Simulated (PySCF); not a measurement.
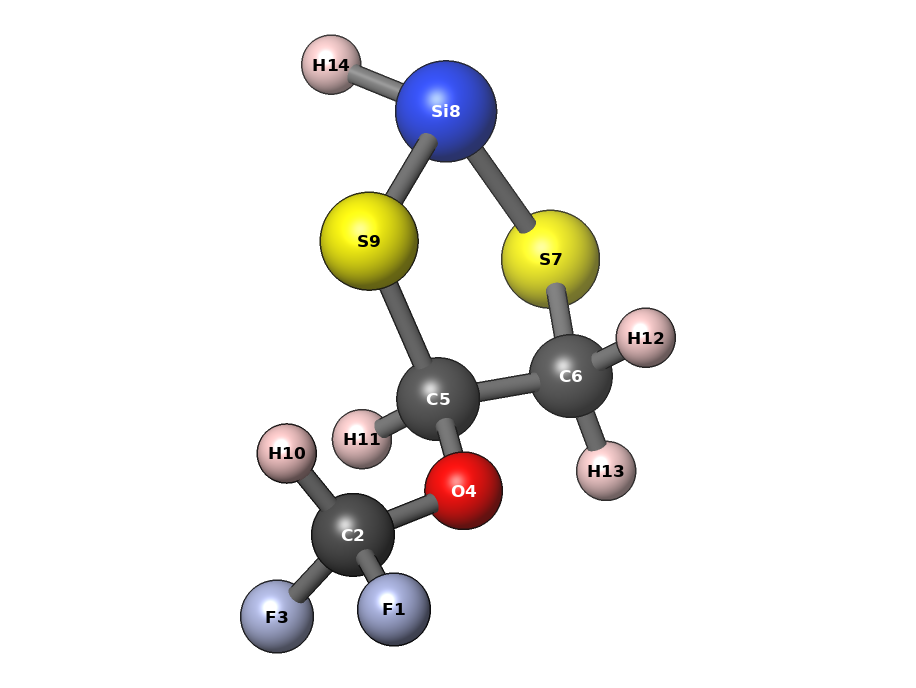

Charge 0, doublet. The geometry was computed by an optimisation with GFN2-xTB. No frequency run is at hand to confirm it as a minimum. Method: UKS B3LYP, pcH-1 on C F H O S Si, non-relativistic (PySCF 2.14.0).

Give the isotropic hyperfine couplings (Fermi-contact term alone) of F1, C2, F3, O4, C5, C6, S7, Si8, S9, H10, H11, H12, H13, H14.

```tsv
atom	isotope	a_iso (MHz)
F1	19F	0.8
C2	13C	1.2
F3	19F	−0.1
O4	17O	0.7
C5	13C	−2.3
C6	13C	0.0
S7	33S	8.2
Si8	29Si	−648.6
S9	33S	22.8
H10	1H	−0.2
H11	1H	9.8
H12	1H	6.4
H13	1H	5.1
H14	1H	186.1
```

The geometry is semi-empirical. Around Si such bond lengths and angles can be off by a tenth of an ångström or more and by several degrees, and values that hang on the shape move with them.

The PySCF run behind this (14 atoms in its input) needed 2.4 min (wall time) on one thread of Arm Neoverse V1, with a peak memory of 1.2 GiB. The host was shared, so the time is rough.
